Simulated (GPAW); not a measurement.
# Where the electrons go in FeO

FeO in the cubic space group Fm3̄m, with a = 4.322 Å. The map shows the electron density less that of free, spherical, neutral atoms set at the same places, in a plane through a Fe atom and its nearest O neighbour. It comes from a PBE density from GPAW (a 550 eV cutoff and 8 × 8 × 8 k-points). The cell and the atoms were relaxed with PBE first. The run is spin-polarised and started ferromagnetic. Red marks more electrons than in the free atoms, blue fewer; grey discs hide the 0.65 Å about each nucleus in or near the plane.

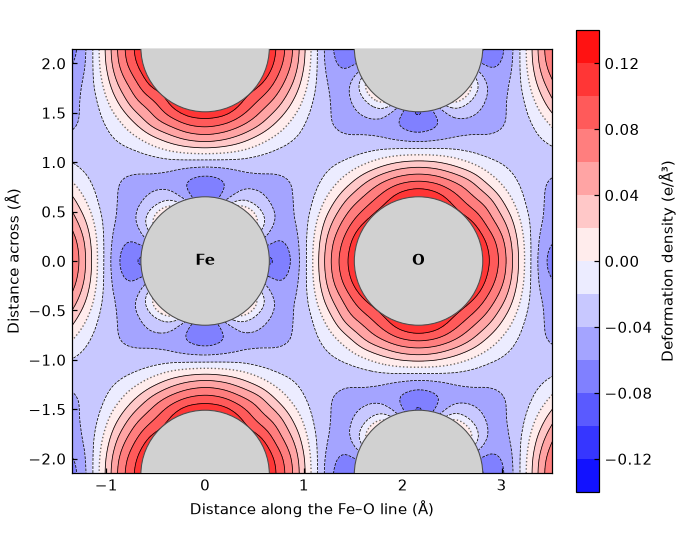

Fe and O are 2.16 Å apart. Halfway between them the deformation density is −0.003 e/Å³. In this plane O sits in a shell of extra electrons and Fe in one of missing electrons. Counted over the region closer to an atom than to any other, the charges are O −0.26 e and Fe +0.26 e (positive where electrons were lost). Charges counted in this way are much smaller than oxidation numbers. In the whole cell, more than half an ångström from the nuclei, the deformation density runs from −0.106 to 0.161 e/Å³.

Values given without a source come from calculations.

Run time: 8.2 s on 4 MPI ranks of Arm Neoverse V1, shared host (GPAW, SCF and density, PBE, spin-polarised, FeO, 2 atoms, k-mesh 8×8×8, cutoff 550 eV).
